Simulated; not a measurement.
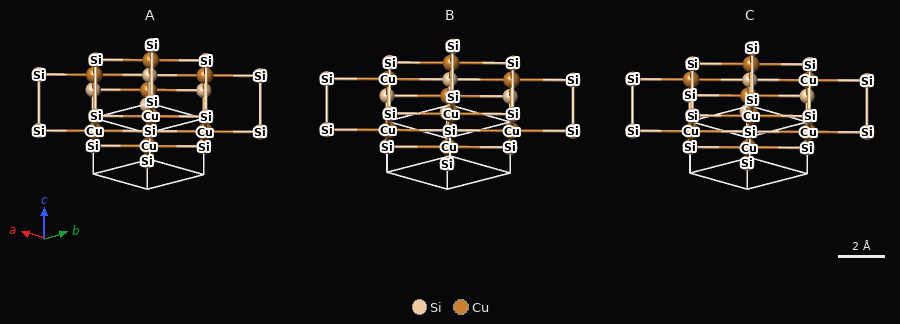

3 geometries from one relaxation of crystalline CuSi (a generated structure, set up in P4/mmm) (coarse preliminary run), in shuffled order. Style: ball-and-stick. Shown: the cell of the calculation, repeated 2 × 2 × 2 with one cell outlined, from a free direction.

Theory: DFT PBE, scalar-relativistic, plane waves, PAW. Set-up: plane-wave cutoff 420 eV; k-point mesh 4 × 4 × 8; occupations gaussian; smearing width 0.1 eV; no spin polarisation; cell and atoms relaxed; force threshold 0.04 eV/Å; at most 70 steps.

> Put them in the order of the run, from the start to the converged end.

B, C, A. They are steps 0, 1, 7, at +274 meV per atom, +121 meV per atom relative to the last. After 5 accepted moves (7 points after the start) the energy has fallen by 274 meV per atom. All forces vanish by symmetry, so only the cell relaxes. The pressure goes from −5.23 to −0.06 GPa. The SCF was repeated twice at an unchanged geometry on a basis and grid sized afresh for the cell, which shifted the energy by 0.4 meV per atom at most. The atoms keep their places relative to the cell (all moves are under 0.005 Å). The drawn cell changes as follows: a = b 3.821 → 3.430 Å (−10.2 %), c 2.320 → 2.555 Å (+10.1 %); the volume changes by −11.3 %. Near-neighbour distances that change, for instance: Cu–Si 2.702 → 2.425 Å, Cu–Cu 2.320 → 2.555 Å, Si–Si 2.320 → 2.555 Å. The space group stays P4/mmm (No. 123).

Limits of the set-up: the k-point mesh may be coarse for a cell with partly filled bands.

The PBE cell relaxation behind this (2 atoms in its input) took 6.2 s of wall time on one thread of Intel Xeon 6975P-C (Granite Rapids), with a peak memory of 0.34 GiB. Launch command: `dft run input.yaml --threads 1 --pin off --max-ram 2560MiB --backend cpu --events-out ev --progress --plain --runs-dir out`. The host was shared, and the program was a development build.
